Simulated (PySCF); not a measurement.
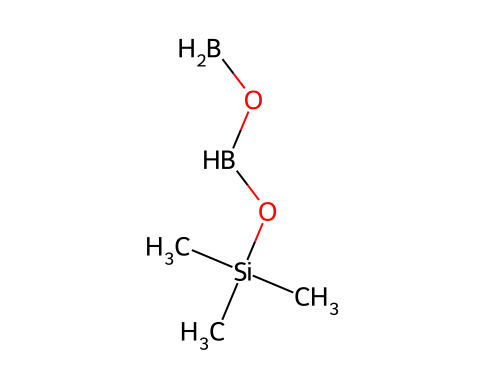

Structural formula above. The computed structure is the end point of a PBE0-D3(BJ)/def2-SVP optimisation. No frequency run is at hand to confirm it as a minimum.

Describe the 3D structure.

Formula C3H12B2O2Si. SMILES: `BOBO[Si](C)(C)C`. It has no ring. Among its groups: Si–O bond, B–H bond. Coordination: 2 B trigonal planar; 1 O linear; 1 O bent; 1 Si tetrahedral; 3 C tetrahedral.

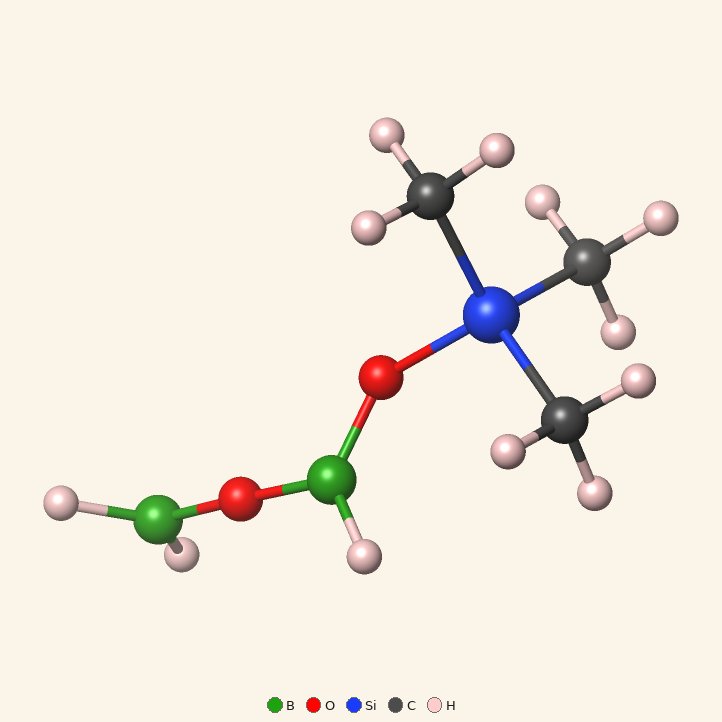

Run time: the PBE0-D3(BJ)/def2-SVP geometry optimisation behind this (20 atoms in its input) took 4 min of wall time on one thread of Arm Neoverse V1, with a peak memory of 0.74 GiB. The host was shared, so the time is rough.
